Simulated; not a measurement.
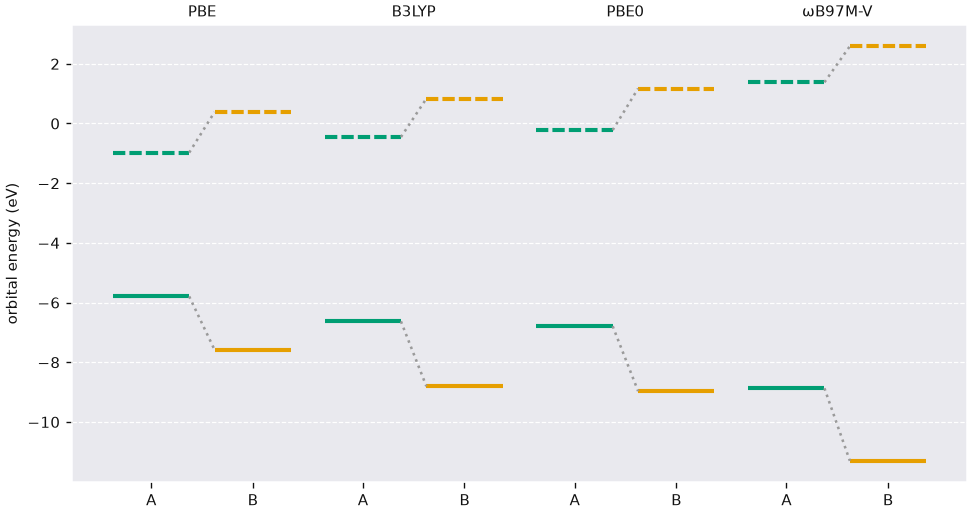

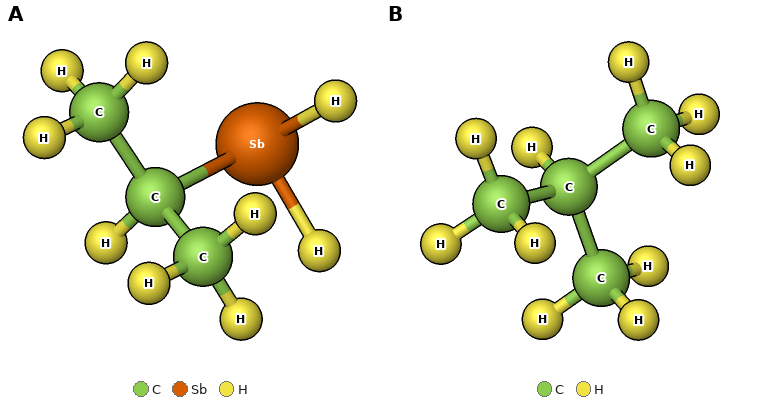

One change: A, C₃H₉Sb (SMILES C[CH](C)[SbH2]), becomes B, C₄H₁₀ (SMILES CC(C)C). SbH₂ on C is replaced by CH₃. HOMO (solid) and LUMO (dashed) computed in def2-TZVPP at PBE0-D4/def2-TZVP geometries, both minima by their frequencies, gas phase. Empty levels above zero depend strongly on the basis.

What does the change do to HOMO and LUMO?

Answer. PBE: the HOMO falls by 1.79 eV, the LUMO rises by 1.36 eV, and the separation goes from 4.82 to 7.97 eV. B3LYP: the HOMO falls by 2.17 eV, the LUMO rises by 1.29 eV, and the separation goes from 6.18 to 9.63 eV. PBE0: the HOMO falls by 2.17 eV, the LUMO rises by 1.39 eV, and the separation goes from 6.57 to 10.14 eV. ωB97M-V: the HOMO falls by 2.43 eV, the LUMO rises by 1.21 eV, and the separation goes from 10.25 to 13.89 eV.

Do the functionals agree on the effect?

Answer. They agree on the direction for both levels; the HOMO shift lies between −2.43 and −1.79 eV and the LUMO shift between 1.21 and 1.39 eV, while the separations themselves differ by up to 5.9 eV between functionals.

Caveats: core potentials past krypton; spin-orbit coupling is left out, and with Sb it can shift these values.
